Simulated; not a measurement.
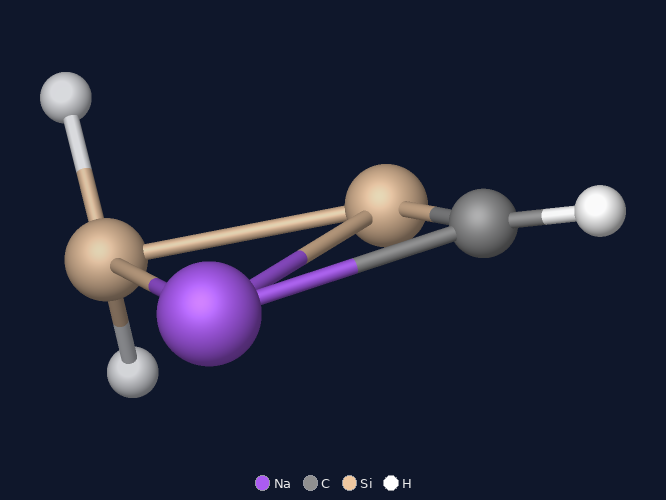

Computed geometry: PBE-D4/def2-SVP optimisation. No frequency run is at hand to confirm it as a minimum. Method: RKS PBE-D4/def2-SVP.

Question: What is the dipole moment?

Answer: 5.59 D.

Question: Give the dispersion correction at this level.

Answer: −18.2 kJ/mol.

The run behind this (7 atoms in its input) took 36 s (wall time) on 2 threads of Arm Neoverse V1. The host was shared, so the time is rough. The program was a development build.
